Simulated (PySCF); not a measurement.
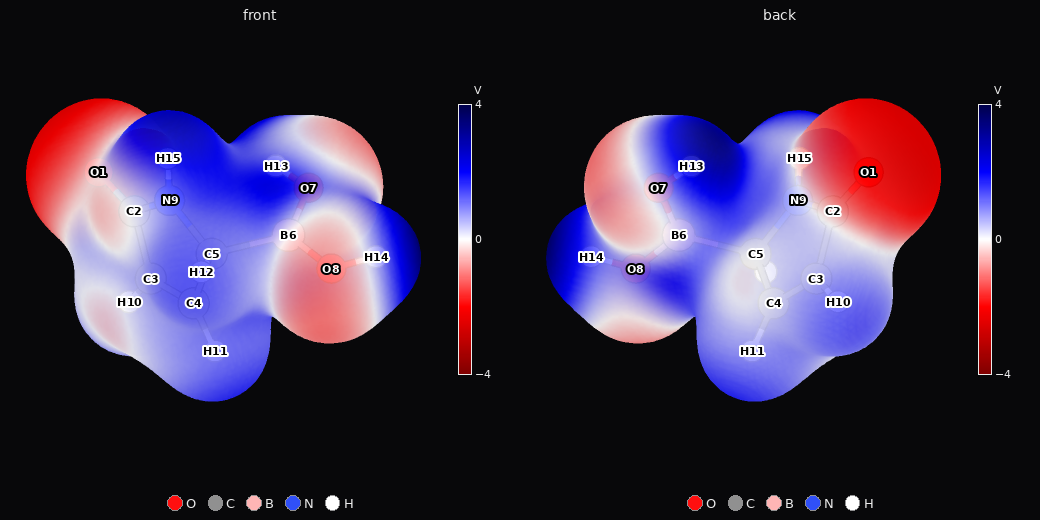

*C₄H₆BNO₃. The electrostatic potential painted on the density surface at 0.004 e/bohr³, seen from the front and from behind; red is negative and blue positive.*

Geometry: GFN2-xTB.

Level of theory: PySCF, PBE0/pcSseg-1, SCF density, gas phase, non-relativistic.

The calculation's input:

```
{"job": {"kind": "nmr", "xc": "PBE0", "basis": "pcSseg-1"}, "charge": 0, "multiplicity": 1}
O     -2.405234     1.782357    -0.794053
C     -1.692221     0.939521    -0.292524
C     -1.857667    -0.525934    -0.236806
C     -0.811187    -1.068525     0.385251
C      0.179140    -0.014284     0.760113
B      1.572114    -0.241041    -0.053717
O      1.759477     0.285738    -1.280628
O      2.528846    -0.976897     0.527273
N     -0.510716     1.182988     0.344488
H     -2.720344    -1.022104    -0.637934
H     -0.632316    -2.107053     0.593817
H      0.365767    -0.020271     1.839411
H      1.035036     0.789032    -1.654199
H      3.321812    -1.103117     0.003063
H     -0.136922     2.107580     0.474532
```

Command:

```sh
OMP_NUM_THREADS=1 python probes_run.py task.json out
```

### Describe the electrostatic potential map.

The most negative region (about −2.4 V) lies over O1, the most positive (about +3.4 V) over H13 and H14. O1 is a likely acceptor of a hydrogen bond.

### What dipole moment does the calculation give?

Its dipole moment is 3.98 D.

The PBE0/pcSseg-1 NMR shielding run behind this (15 atoms in its input) took 36 s on one thread of Arm Neoverse V1, with a peak memory of 0.82 GiB. The host was shared with other jobs.
